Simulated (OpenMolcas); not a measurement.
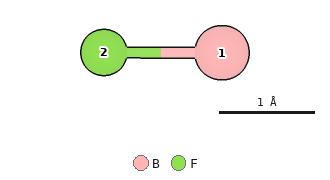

*The input geometry (ball-and-stick view, seen on its broad side; atoms are numbered from 1 in the order of the input).*

Bond lengths as drawn: B–F 1.24 Å.

# Excited-state calculation, with input and output: BF (part 1 of 3)

BF (13768-60-0), SMILES [B]F, computed with CASPT2/ANO-S-VTZP (OpenMolcas 26.06).

The geometry comes from this level: GFN2-xTB.

Input file:
```
* BF CASPT2

&GATEWAY
  Coord
  2
  bohr
  B      0.00000000     0.00000000     0.00000000
  F      0.00000000     0.00000000     2.35155629
  Basis
  ANO-S-VTZP
  Group
  NoSym
  RICD

&SEWARD

&RASSCF
  FileOrb
  $CurrDir/step2.RasOrb
  Spin
  1
  Nactel
  10 0 0
  Inactive
  2
  Ras2
  8
  CIRoot
  3 3 1
  OrbListing
  Nothing
  OrbAppear
  Compact

&CASPT2
  Multistate
  all
  Imaginary
  0.2

&RASSI
  NrOfJobIphs
  1 all
  IphNames
  JOBMIX
  EJob
```

Run on 1 thread of Arm Neoverse V1, 24 GiB of memory available, shared host.

Launched with:
```bash
export MOLCAS_MEM=1860
pymolcas step3.inp > step3.log
```

What the program printed:
```
--- Start Module: gateway ---

                                              &GATEWAY

                       available to each process: 1.9 GB of memory, 1 thread

++    Symmetry information:
      ---------------------

                    Character Table for C1

                             E
                    a        1  x, y, xy, Rz, z, xz, Ry, yz, Rx, I
--

++    Basis set information:
      ----------------------

      Basis set label: B.ANO-S...4S3P2D.

      Electronic valence basis set:
      ------------------
      Associated Effective Charge   5.000000 au
      Associated Actual Charge      5.000000 au
      Nuclear Model: Point charge

      Shell  nPrim  nBasis  Cartesian Spherical Contaminant
         s      10       4        X
         p       6       3        X
         d       3       2                 X

      Basis set label: F.ANO-S...4S3P2D.

      Electronic valence basis set:
      ------------------
      Associated Effective Charge   9.000000 au
      Associated Actual Charge      9.000000 au
      Nuclear Model: Point charge

      Shell  nPrim  nBasis  Cartesian Spherical Contaminant
         s      10       4        X
         p       6       3        X
         d       3       2                 X
--

++    Molecular structure info:
      -------------------------

                    ************************************************
                    **** Cartesian Coordinates / bohr, angstrom ****
                    ************************************************

     Center  Label                x              y              z                     x              y              z
        1      B1               0.000000       0.000000       0.000000              0.000000       0.000000       0.000000
        2      F2               0.000000       0.000000       2.351556              0.000000       0.000000       1.244390
--

            Nuclear Potential Energy             19.13626316 au

--- Stop Module: gateway /rc=_RC_ALL_IS_WELL_ ---

--- Start Module: seward ---

                                              &SEWARD

                       available to each process: 1.9 GB of memory, 1 thread

               SEWARD will generate:
                  Multipole Moment integrals up to order  2
                  Kinetic Energy integrals
                  Nuclear Attraction integrals (point charge)
                  One-Electron Hamiltonian integrals
                  Velocity integrals
                  Orbital angular momentum around (  0.0000   0.0000   1.4888 )
                  Velocity quadrupole around (  0.0000   0.0000   1.4888 )
                  RI decomposed two-electron repulsion integrals stored Cholesky style
                   - acCD auxiliary basis
                   - CD Threshold:   1.00E-04

                   Integrals are discarded if absolute value <: 1.00E-14
                   Integral cutoff threshold is set to       <: 1.00E-16

            Nuclear Potential Energy             19.13626316 au

      Basis set specifications :
      Symmetry species         a
      Basis functions           46

--- Stop Module: seward /rc=_RC_ALL_IS_WELL_ ---

--- Start Module: rasscf ---

                                              &RASSCF

                       available to each process: 1.9 GB of memory, 1 thread

      Header of the ONEINT file:
      --------------------------

      OrdInt status: non-squared

      Cartesian coordinates in angstrom:
      -----------------------------------------------------
      No.  Label        X            Y            Z
      -----------------------------------------------------
       1   B1         0.00000000   0.00000000   0.00000000
       2   F2         0.00000000   0.00000000   1.24439000
      -----------------------------------------------------
      Nuclear repulsion energy =   19.13626316

++    Wave function specifications:
      -----------------------------

      Number of closed shell electrons           4
      Number of electrons in active shells      10
      Max number of holes in RAS1 space          0
      Max nr of electrons in RAS3 space          0
      Number of inactive orbitals                2
      Number of active orbitals                  8
      Number of secondary orbitals              36
      Spin quantum number                      0.0
      State symmetry                             1
--

++    Orbital specifications:
      -----------------------

      Symmetry species                           1
                                                 a
      Frozen orbitals                            0
      Inactive orbitals                          2
      Active orbitals                            8
      RAS1 orbitals                              0
      RAS2 orbitals                              8
      RAS3 orbitals                              0
      Secondary orbitals                        36
      Deleted orbitals                           0
      Number of basis functions                 46
--

++    CI expansion specifications:
      ----------------------------

      Number of CSFs                          1176
      Number of spin combinations             1596
      Number of determinants                  3136
      Number of root(s) required                 3
      Root chosen for geometry opt.              3
      CI roots used                              1     2     3
      weights                                0.333 0.333 0.333
      highest root included in the CI            3
      max. size of the explicit Hamiltonian    200
--

++    Optimization specifications:
      ----------------------------

      RASSCF algorithm: LK RI/DF
      Maximum number of macro iterations       200
      Maximum number of SX iterations          100
      Threshold for RASSCF energy            1.000E-08
      Threshold for max MO rotation          1.000E-01
      Threshold for max BLB element          1.000E-04
      Level shift parameter                  5.000E-01
      Make Quasi-Newton update
--

      The MO-coefficients are taken from the file:
      step2.RasOrb
      Title: RASSCF average (pseudo-natural) orbitals

      Total molecular charge    0.00

      ************************************************************************************************************************
      *                                            Wave function control section                                             *
      ************************************************************************************************************************

                                         RASSCF iterations: Energy and convergence statistics
                                         ----------------------------------------------------

          iter iter root      energy       change     param      element    value   shift minimum  type update hh:mm:ss
 Nr of preliminary CI iterations:   5
        1   1    4    0  -124.03474089    0.00E+00  -3.80E-04    7  40 1 -7.76E-05   0.29   0.00    SX    NO    0:00:00
        2   1    4    0  -124.03474090   -1.37E-08* -8.35E-05    3  37 1 -9.70E-06   0.29   0.00    SX    NO    0:00:00
        3   1    4    0  -124.03474090   -1.27E-09  -2.02E-05    7  20 1 -3.23E-06   0.29   0.00    SX    NO    0:00:00
        4   6    4    0  -124.03474181   -9.09E-07* -3.64E-04    7  40 1  6.12E-05   0.29   0.00    SX    NO    0:00:00
        5   3    4    0  -124.03474182   -9.57E-09  -1.91E-04    7  40 1  1.64E-05   0.29   1.67    QN   YES    0:00:00
      Convergence after  5 iterations
        6   2    4    0  -124.03474183   -2.66E-09  -1.91E-04    1  10 1 -6.58E-06   0.29   1.67    QN   YES    0:00:00

      ************************************************************************************************************************
                                                      Wave function printout:
                       occupation of active orbitals, and spin coupling of open shells (u,d: Spin up or down)
      ************************************************************************************************************************

      Note: transformation to natural orbitals
      has been made, which may change the order of the CSFs.

      printout of CI-coefficients larger than  0.05 for root  1
      energy=    -124.200889
      conf/sym  11111111     Coeff  Weight
             1  22222000   0.97406 0.94880
             3  22220200  -0.10563 0.01116
             6  22220020  -0.10563 0.01116
           245  20222002  -0.05185 0.00269

      printout of CI-coefficients larger than  0.05 for root  2
      energy=    -123.951668
      conf/sym  11111111     Coeff  Weight
             2  2222ud00   0.20692 0.04282
             4  2222u0d0   0.96233 0.92607
           248  2022u0d2  -0.05722 0.00327

      printout of CI-coefficients larger than  0.05 for root  3
      energy=    -123.951668
      conf/sym  11111111     Coeff  Weight
             2  2222ud00   0.96233 0.92607
             4  2222u0d0  -0.20692 0.04282
           246  2022ud02  -0.05722 0.00327

      Natural orbitals and occupation numbers for root  1
      sym 1:   1.999670   1.983311   1.986433   1.986433   1.944579   0.040370   0.040370   0.018836

      Natural orbitals and occupation numbers for root  2
      sym 1:   1.999226   1.975911   1.989745   1.982357   1.002440   0.020658   1.009134   0.020528

      Natural orbitals and occupation numbers for root  3
      sym 1:   1.999226   1.975911   1.982357   1.989745   1.002440   1.009134   0.020658   0.020528

      ************************************************************************************************************************
      *                                                    Final results                                                     *
      ************************************************************************************************************************

++    Final optimization conditions:
      ------------------------------

      Average CI energy                            -124.03474183
      RASSCF energy for state  3                   -123.95166804
      Super-CI energy                                -0.00000000
      RASSCF energy change                            0.00000000
      Max change in MO coefficients               1.915E-04
      Max non-diagonal density matrix element    -1.914E-04
      Maximum BLB matrix element                 -6.577E-06
      (orbital pair   1,  10 in symmetry   1)
      Norm of electronic gradient            1.180E-01
--

      Final state energy(ies):
      ------------------------

::    RASSCF root number  1 Total energy:   -124.20088940
::    RASSCF root number  2 Total energy:   -123.95166804
::    RASSCF root number  3 Total energy:   -123.95166804
      Von Neumann Entropy (Root   1) =  0.36184

      Mulliken population analysis for root number:  1
      -----------------------------------------------

++    Molecular charges:
      ------------------

      Mulliken charges per centre
      ---------------------------

                B1      F2
      Total    4.9514  9.0486

      N-E      0.0486 -0.0486

      Total electronic charge=   14.000000

      Total            charge=   -0.000000
--

      Expectation values of various properties for root number:  1
      -----------------------------------------------------------

++    Molecular properties:
      ---------------------

      Charge (e):
                      =   -0.0000
      Dipole Moment (debye):
      Origin of the operator (angstrom)=    0.0000    0.0000    0.7878
                   X=  8.2843E-15               Y=  1.3072E-14               Z=  1.8078E+00           Total=  1.8078E+00
      Quadrupole Moment (debye*angstrom):
      Origin of the operator (angstrom)=    0.0000    0.0000    0.7878
                  XX= -1.0313E+01              XY=  5.6334E-15              XZ=  1.0640E-14              YY= -1.0313E+01
                  YZ=  2.2077E-14              ZZ= -1.5429E+01
      In traceless form (debye*angstrom)
                  XX=  2.5578E+00              XY=  8.4501E-15              XZ=  1.5960E-14              YY=  2.5578E+00
                  YZ=  3.3115E-14              ZZ= -5.1156E+00
--

      LoProp population analysis for root number:  1
      -----------------------------------------------

++    LoProp analysis:
      ----------------

++    Static properties:
      ------------------

      LoProp Charges per center

                   B1       F2
      Nuclear      5.0000   9.0000
      Electronic  -4.8016  -9.1984

      Total        0.1984  -0.1984
--

      Natural Bond Order analysis for root number:  1

++    Natural Bond Order analysis
      ---------------------------
      Based on LoProp computed density
      -------------------------------------------------------------------------------------
      Atom A       Atom B       Bond Order
        B1           F2             0.751
      -------------------------------------------------------------------------------------
      NBO located      1.502 electrons involved in    1 bonds.
      NBO located      1.004 non-bonded electrons on atom B1
      NBO located      1.005 non-bonded electrons on atom F2
      NBO located      0.959 non-bonded electrons on atom F2
      NBO located      0.966 non-bonded electrons on atom F2
      NBO located      0.966 non-bonded electrons on atom F2
      The remaining    0.978 electrons are to be considered as diffuse
--

--

      Von Neumann Entropy (Root   2) =  1.17123

      Mulliken population analysis for root number:  2
      -----------------------------------------------

++    Molecular charges:
      ------------------
```

Timing: the OpenMolcas run behind this (2 atoms in its input) took 6 s of wall time on one thread of Arm Neoverse V1. The machine was shared with other jobs.
